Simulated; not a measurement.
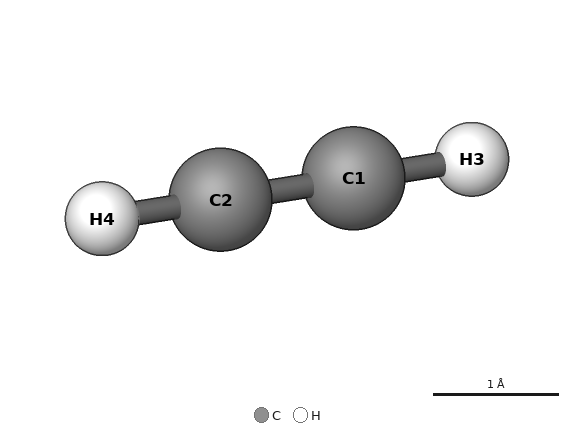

Atoms carry their numbers in the input. The computed structure is the end point of a PBE0-D4/def2-TZVP optimisation. No frequency run is at hand to confirm it as a minimum.

Give these bond angles: C2–C1–H3.

```tsv
angle	degrees
C2–C1–H3	180.0
```

Run time: the PBE0-D4/def2-TZVP relaxation behind this (4 atoms in its input) needed 2 s on 2 threads (processor not recorded). The program was a development build.
